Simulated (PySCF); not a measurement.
## CH$_{3}$Cl$_{2}$FGe: NMR shielding calculation

The run: NMR shielding calculation of CH$_{3}$Cl$_{2}$FGe, SMILES [F][GeH2][CH](Cl)Cl. Method and program: GIAO LDA/cc-pVDZ NMR shielding, non-relativistic, IEF-PCM water (PySCF 2.14.0).

The geometry comes from this level: GFN2-xTB. It belongs to a series of runs on one base structure; here: solvent water; LDA/cc-pVDZ; aux def2-universal-jkfit. Figures and captions count atoms from 1; the log counts them from 0 in places.

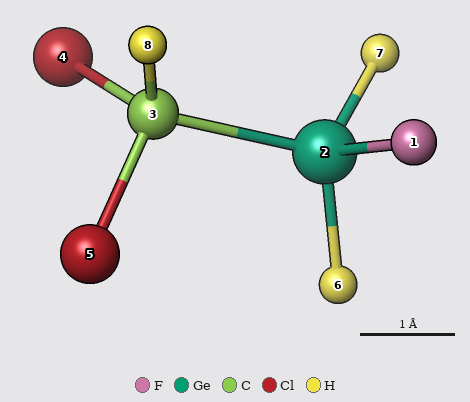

The structure (ball-and-stick view, seen at a tilt; atoms are numbered from 1 in the order of the input). Sticks mark near contacts.

Results in brief:

| quantity | value |
| --- | --- |
| outcome | converged |
| total energy | −3130.038181 hartree |
| HOMO | −6.79 eV |
| LUMO | −1.35 eV |
| dipole moment | 1.59 D |
| isotropic shielding, F | 401.2 ppm |
| isotropic shielding, Ge | 1430.8 ppm |
| isotropic shielding, C | 116.3 ppm |
| isotropic shielding, Cl | 725.0 to 758.5 ppm |
| isotropic shielding, H | 24.9 to 25.3 ppm |
| hardware | 1 CPU thread, shared host |
| wall time | 6.3 s |
| peak memory | 0.54 GiB |

Remarks:

Settings chosen away from the usual ones: solvent water; LDA/cc-pVDZ; aux def2-universal-jkfit. Spin–orbit coupling is left out, which matters for the heavy atoms.

Input file:
```
{"job": {"kind": "nmr", "xc": "LDA", "basis": "cc-pVDZ", "solvent": "water", "pop": true, "scf": {"aux": "def2-universal-jkfit"}}, "charge": 0, "multiplicity": 1}
F      1.637133    -1.264352     0.689796
Ge     0.964093     0.240705     0.120747
C     -0.986466    -0.169571    -0.031737
Cl    -1.907906     1.338353     0.073550
Cl    -1.230937    -0.940969    -1.604742
H      1.606359     0.439172    -1.216640
H      1.306371     1.210518     1.217213
H     -1.379592    -0.844445     0.727247
```

The first line tells a small driver script what to run in PySCF; the rest is the geometry in Å.

Command:
```bash
OMP_NUM_THREADS=1 python <driver script> task.json out
```

Output:
```
final grid: 75464 points
cycle   1  E = -3129.9557798937  dE = -1.363e-01  |g| = 6.686e-01  |ddm| = 5.072e+00
cycle   2  E = -3129.5411017755  dE =  4.147e-01  |g| = 1.678e+00  |ddm| = 3.564e+00
cycle   3  E = -3130.0337055606  dE = -4.926e-01  |g| = 1.356e-01  |ddm| = 2.516e+00
cycle   4  E = -3130.0376113302  dE = -3.906e-03  |g| = 4.657e-02  |ddm| = 4.382e-01
cycle   5  E = -3130.0381327016  dE = -5.214e-04  |g| = 1.401e-02  |ddm| = 1.511e-01
cycle   6  E = -3130.0381694910  dE = -3.679e-05  |g| = 6.694e-03  |ddm| = 2.843e-02
cycle   7  E = -3130.0381811054  dE = -1.161e-05  |g| = 1.126e-03  |ddm| = 1.222e-02
cycle   8  E = -3130.0381813577  dE = -2.523e-07  |g| = 2.753e-04  |ddm| = 1.846e-03
cycle   9  E = -3130.0381813736  dE = -1.597e-08  |g| = 7.469e-05  |ddm| = 6.278e-04
cycle  10  E = -3130.0381813751  dE = -1.460e-09  |g| = 2.183e-05  |ddm| = 1.984e-04
cycle  11  E = -3130.0381813752  dE = -1.082e-10  |g| = 2.478e-06  |ddm| = 4.326e-05
converged SCF energy = -3130.0381813752

GIAO shielding tensors (ppm)
atom      isotropic    diamagn.    paramagn.     s11        s22        s33       span
  0 F      401.185     467.004     -65.819    348.355    369.619    485.582    137.227
  1 Ge    1430.778    2754.474   -1323.697   1328.396   1441.182   1522.755    194.359
  2 C      116.337     245.658    -129.321     69.461    134.899    144.652     75.192
  3 Cl     758.473    1145.381    -386.908    477.334    778.520   1019.563    542.229
  4 Cl     724.999    1145.647    -420.648    483.855    701.907    989.235    505.380
  5 H       25.291      27.094      -1.803     19.215     20.778     35.880     16.666
  6 H       24.945      27.009      -2.064     18.170     20.315     36.348     18.178
  7 H       24.880      27.886      -3.005     20.557     25.043     29.041      8.484
```

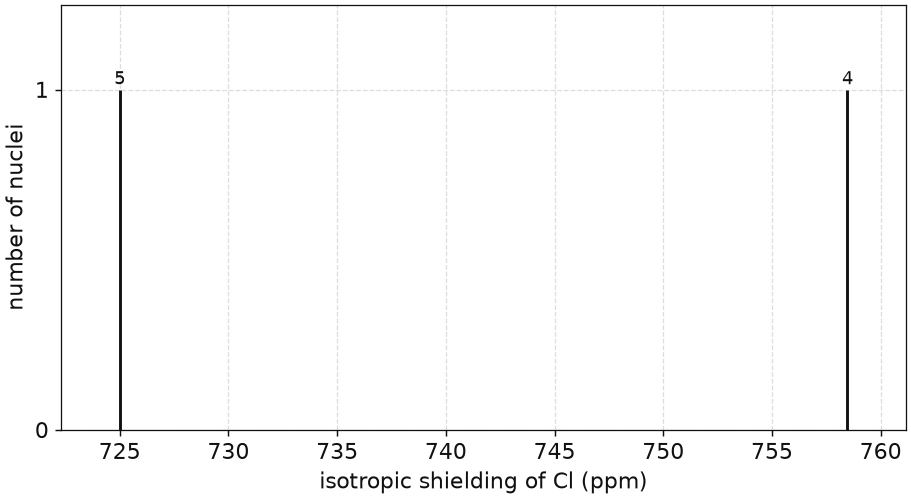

Isotropic shieldings of the chlorine nuclei in this fixed geometry, labelled by atom number; shielding grows to the right, so chemical shift grows to the left. The least shielded is Cl5 (725.0 ppm), the most shielded Cl4 (758.5 ppm).

Hardware: one thread of Intel Xeon Platinum 8488C. The machine was shared with other jobs.
